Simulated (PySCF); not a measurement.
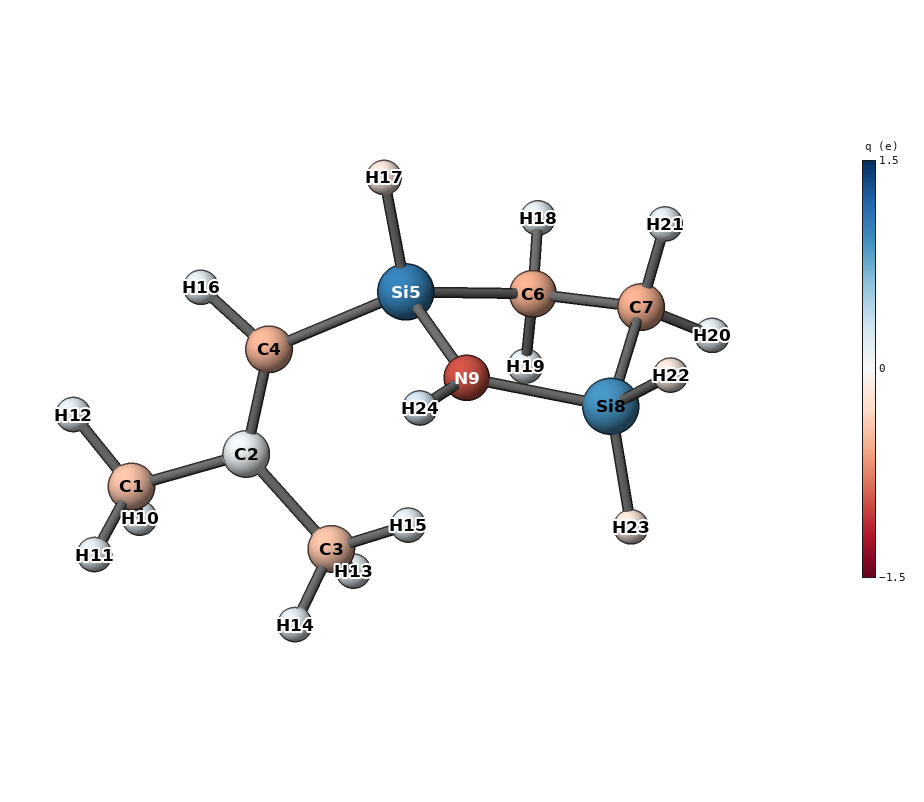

Atoms are coloured by their IAO charges. The geometry was computed by an optimisation with GFN2-xTB. No frequency run is at hand to confirm it as a minimum. Level of theory: PBE0/pcSseg-1, gas phase (PySCF 2.14.0).

Give the IAO charges atom by atom.

```tsv
atom	value (e)
C1	−0.43
C2	0.07
C3	−0.43
C4	−0.49
Si5	1.00
C6	−0.54
C7	−0.54
Si8	0.88
N9	−0.94
H10	0.15
H11	0.15
H12	0.15
H13	0.15
H14	0.15
H15	0.15
H16	0.14
H17	−0.16
H18	0.15
H19	0.14
H20	0.14
H21	0.15
H22	−0.15
H23	−0.16
H24	0.26
```

The geometry is semi-empirical. Around Si such bond lengths and angles can be off by a tenth of an ångström or more and by several degrees, and values that hang on the shape move with them.

The PBE0/pcSseg-1 NMR shielding run behind this (24 atoms in its input) took 61 s on one thread of Arm Neoverse V2, with a peak memory of 1.1 GiB. The host was shared with other jobs.
